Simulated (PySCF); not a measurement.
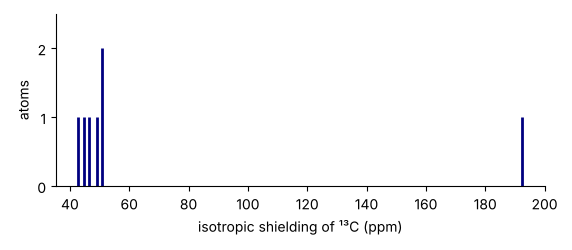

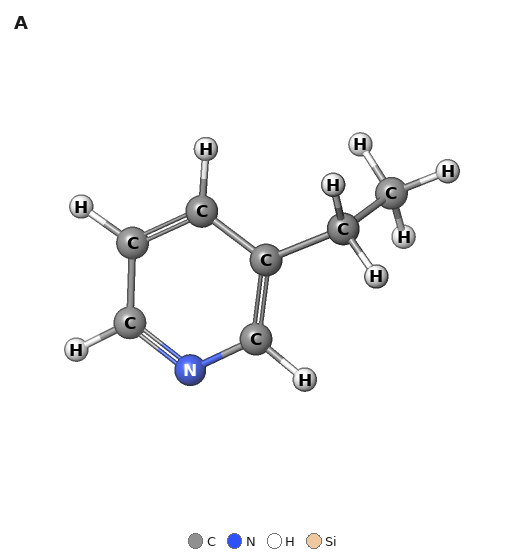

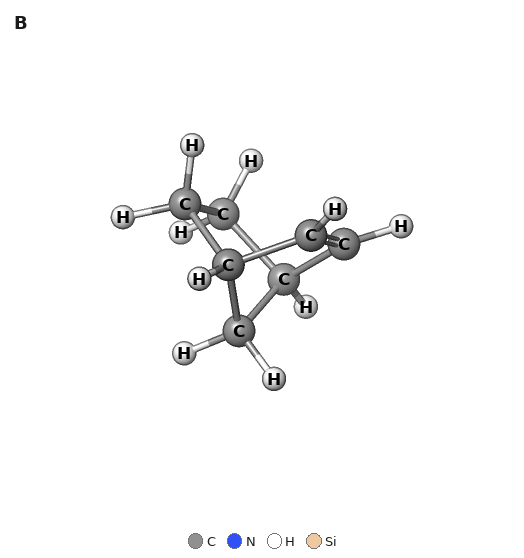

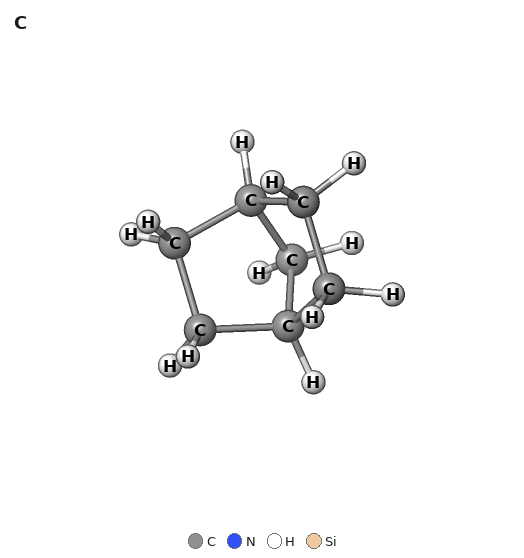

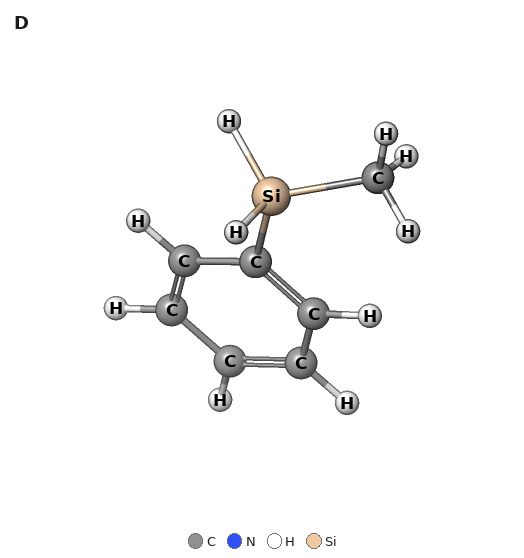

The sticks are computed shieldings of one of the molecules, for one fixed geometry (PBE0-D3(BJ)/def2-SVP) with near-equal lines merged to their mean. Low shielding means a high chemical shift. Method: GIAO PBE0/pcSseg-1 NMR shielding, non-relativistic, gas phase (PySCF 2.14.0).

Which molecule gives this pattern?

Answer. D, `C[SiH2]c1ccccc1`. Its 7 C atoms give lines at 42.8, 44.8, 46.4, 49.3, 51.0 (2 atoms), 192.5 ppm.

Timing: 4 timed runs behind this (PBE0/pcSseg-1 NMR shielding; inputs of 17 to 19 atoms) needed 17 to 25 s of wall time each, on one thread (processor not recorded).
